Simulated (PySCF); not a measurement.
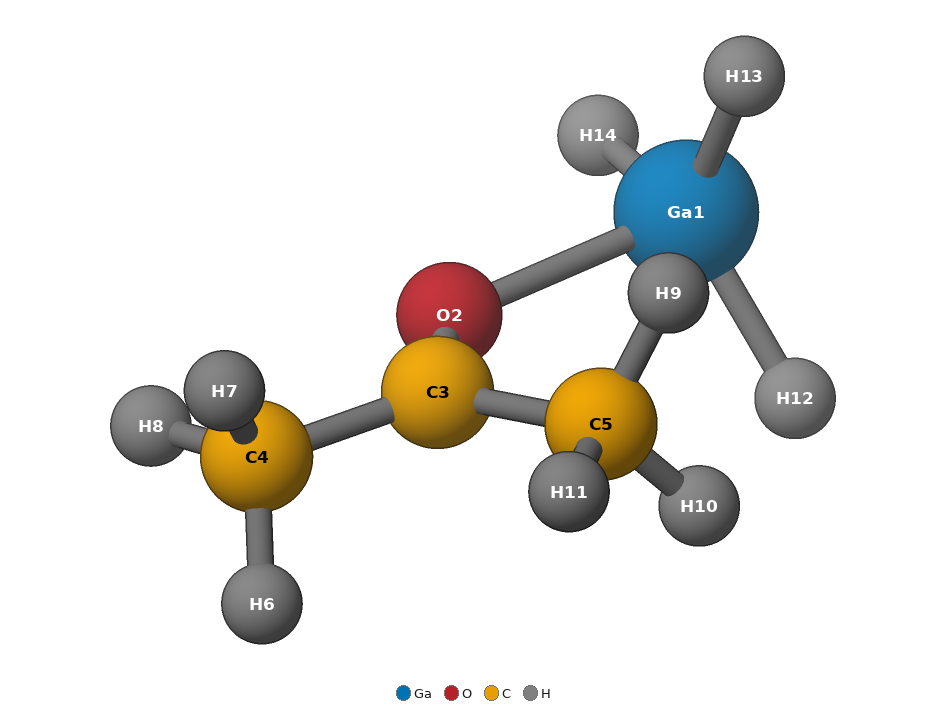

The computed structure is the end point of a PBE0-D3(BJ)/def2-SVP optimisation. No frequency run is at hand to confirm it as a minimum. Method: delta-SCF UKS SCAN, pcX-2 on the ionised atom (unc-x2c-TZVPall on a metal), pcseg-1 elsewhere, spin-free X2C (PySCF 2.14.0).

Give the core-electron binding energies (to vacuum) of O2 1s, C3 1s, C4 1s.

```json
{"atom": "O2", "level": "1s", "binding energy (eV)": "538.9"}
{"atom": "C3", "level": "1s", "binding energy (eV)": "293.9"}
{"atom": "C4", "level": "1s", "binding energy (eV)": "291.8"}
```

Time and hardware: the PySCF run behind this (14 atoms in its input) took 97 s of wall time on one thread of Intel Xeon at 2.5 GHz, with a peak memory of 0.56 GiB. The host was shared, so the time is rough.
